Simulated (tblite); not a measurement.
**C$_{3}$H$_{5}$ClF$_{4}$Si: frequency calculation**

C$_{3}$H$_{5}$ClF$_{4}$Si, computed with GFN2-xTB harmonic vibrations, gas phase (tblite 0.8.0).

It belongs to a series of runs on one base structure; here: H on Si replaced by CH2CF3.

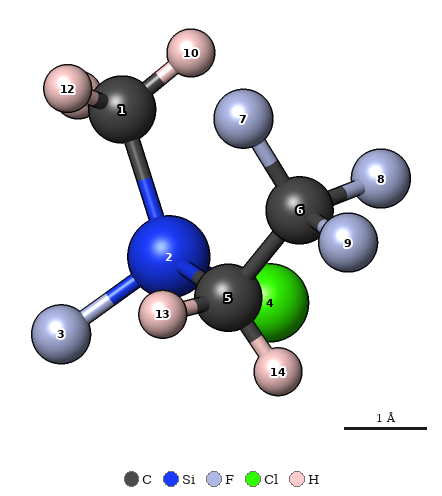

*The structure as given in the input (ball-and-stick view, seen at a tilt; atoms are numbered from 1 in the order of the input).*

## Input file
```
{"job": {"kind": "ir", "xc": "GFN2-xTB", "basis": "xTB"}, "charge": 0, "multiplicity": 1}
C      1.779778    -0.313798     0.783044
Si     0.836145     0.112288    -0.794825
F      1.476742     1.468237    -1.408730
Cl     0.943869    -1.284929    -2.219958
C     -0.984487     0.634959    -0.508506
C     -1.669771    -0.192809     0.537999
F     -1.135207    -0.027731     1.761294
F     -1.609131    -1.511882     0.284606
F     -2.973628     0.104761     0.661216
H      1.413425    -1.230726     1.235764
H      2.837551    -0.450149     0.571746
H      1.690167     0.474864     1.525511
H     -1.038860     1.674475    -0.185605
H     -1.567272     0.541965    -1.425646
```

The first line tells a small driver script what to run in tblite; the rest is the geometry in Å.

Machine: 1 CPU thread, shared host.

Launch command:
```bash
OMP_NUM_THREADS=1 python <driver script> task.json out
```

## Log
```
mode    cm-1     km/mol
  1      13.2      1.72
  2      53.2      1.03
  3     107.5      3.38
  4     112.2      0.37
  5     134.8      1.74
  6     140.4      0.23
  7     196.3     11.18
  8     206.5     19.89
  9     214.5     30.52
 10     329.0      2.28
 11     329.8     23.67
 12     468.2      8.97
 13     473.9      5.95
 14     514.2     53.85
 15     577.8     26.05
 16     707.4     40.03
 17     752.4     32.43
 18     777.6     48.19
 19     811.4     69.43
 20     835.1    106.65
 21     848.4    176.48
 22     857.4     98.94
 23     982.0    308.77
 24    1039.6    295.22
 25    1170.6     84.18
 26    1188.8    140.50
 27    1258.0    228.67
 28    1378.1     41.98
 29    1429.7     15.96
 30    1451.0      6.38
 31    1454.7      1.22
 32    2997.2     11.20
 33    3007.9      2.54
 34    3035.3      8.53
 35    3040.3      6.25
 36    3048.9      6.16
```

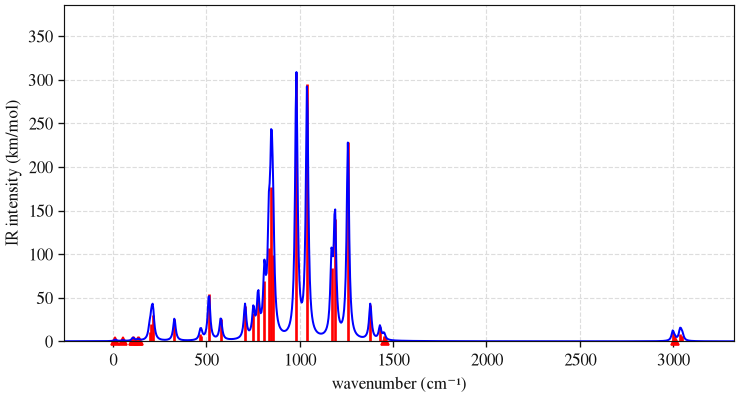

*Harmonic infrared spectrum, unscaled: sticks (degenerate modes added up, dark ones marked on the axis) with a Lorentzian envelope of 16 cm⁻¹ full width, scaled to the tallest stick.*

36 modes from 13 to 3049 cm⁻¹, none imaginary. The strongest line is at 982 cm⁻¹ (309 km/mol).

## Key numbers

```csv
quantity,value
outcome,converged
total energy,−933.3303 eV
zero-point energy,51.3840 kcal/mol
wall time,3.9 s
peak memory,0.18 GiB
```

Hardware used: one thread of Intel Xeon at 2.5 GHz. The machine was shared with other jobs.
